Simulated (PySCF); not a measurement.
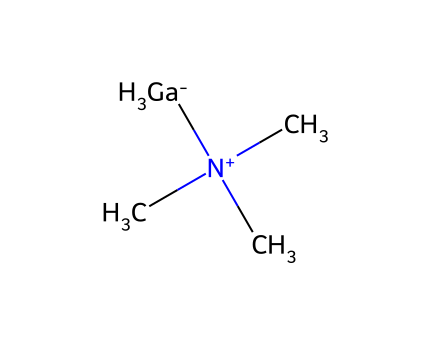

Transcribe the drawing into SMILES.

C[N+](C)(C)[GaH3-]

Give the formula, hydrogens included.

C3H12GaN.

An optimisation with GFN2-xTB gave a structure of which point group?

C3v.

More results for the same structure follow; atom numbers are the same in all pictures, views and colours differ. The geometry was computed by an optimisation with GFN2-xTB. No frequency run is at hand to confirm it as a minimum.

## Shape

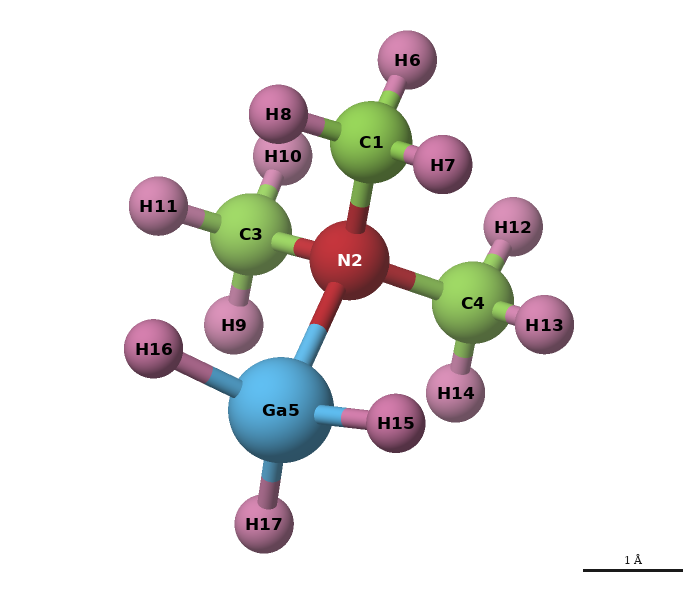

The atoms are numbered. No frequency run is at hand to confirm it as a minimum.

Give these bond angles: C1–N2–C3, C1–N2–Ga5, N2–C1–H6, N2–C1–H7, N2–Ga5–H15.

```tsv
angle	degrees
C1–N2–C3	110.2
C1–N2–Ga5	108.7
N2–C1–H6	111.6
N2–C1–H7	109.1
N2–Ga5–H15	101.4
```

## Electronic properties

No frequency run is at hand to confirm it as a minimum. Level of theory: PBE0/pcSseg-1, gas phase (PySCF 2.14.0).

Estimate the HOMO–LUMO gap.

8.07 eV.

Give the dipole moment at this level.

5.24 D.

What is the HOMO energy (Kohn–Sham orbital)?

−7.44 eV.

## NMR shielding

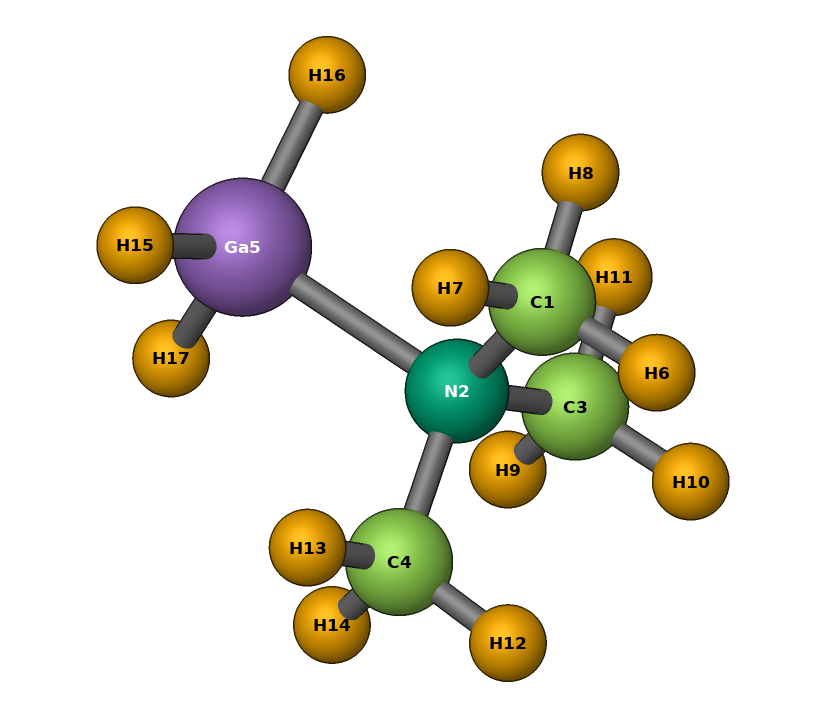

No frequency run is at hand to confirm it as a minimum. Level of theory: GIAO PBE0/pcSseg-1 NMR shielding, non-relativistic, gas phase (PySCF 2.14.0). Principal shieldings σ11 ≤ σ22 ≤ σ33, span Ω = σ33 − σ11, skew κ = 3(σiso − σ22)/Ω.

Give the shielding tensors of the N atoms.

| atom | σ11 | σ22 | σ33 | σiso | Ω | κ |
| --- | --- | --- | --- | --- | --- | --- |
| N2 | 209.0 | 235.7 | 235.8 | 226.9 | 26.8 | −0.99 |

Shieldings and span in ppm.

## Charges

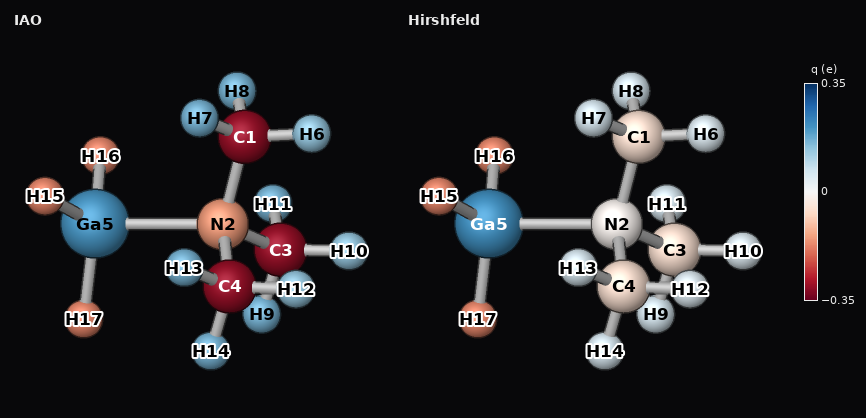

Atomic charges of one calculation by 2 schemes, on one colour scale. No frequency run is at hand to confirm it as a minimum. Level of theory: PBE0/pcSseg-1 (PySCF 2.14.0).

Which scheme gives the most polar picture (largest mean size of the charges)?

The IAO charges are the largest in size here.

On which atom do the schemes disagree most?

On C1 (from −0.30 to −0.05 e); C3 (from −0.30 to −0.05 e); C4 (from −0.30 to −0.05 e).

List the charges (e), one line for each set of equivalent atoms.

| atom | IAO | Hirshfeld |
| --- | --- | --- |
| C1, C3, C4 | −0.30 | −0.05 |
| N2 | −0.15 | −0.01 |
| Ga5 | 0.20 | 0.21 |
| H6, H10, H12 | 0.13 | 0.05 |
| H7, H8, H9… | 0.16 | 0.06 |
| H15, H16, H17 | −0.17 | −0.17 |

## Quadrupole coupling

No frequency run is at hand to confirm it as a minimum. Electric field gradients from the ground-state density, PBE0/pcSseg-1 (PySCF 2.14.0), non-relativistic apart from any core potentials.

Give the largest field-gradient component, the quadrupole coupling constant and the asymmetry for 14N at N2 (Q = 20.44 mb), 69Ga at Ga5 (Q = 171 mb).

| atom | V_zz (a.u.) | e²qQ/h (MHz) | η |
| --- | --- | --- | --- |
| N2 | −0.786 | −3.78 | 0.00 |
| Ga5 | 2.497 | 100.3 | 0.00 |

The geometry is semi-empirical. Around Ga such bond lengths and angles can be off by a tenth of an ångström or more and by several degrees, and values that hang on the shape move with them.

Cost: the PBE0/pcSseg-1 NMR shielding run behind this (17 atoms in its input) needed 32 s on one thread (processor not recorded).
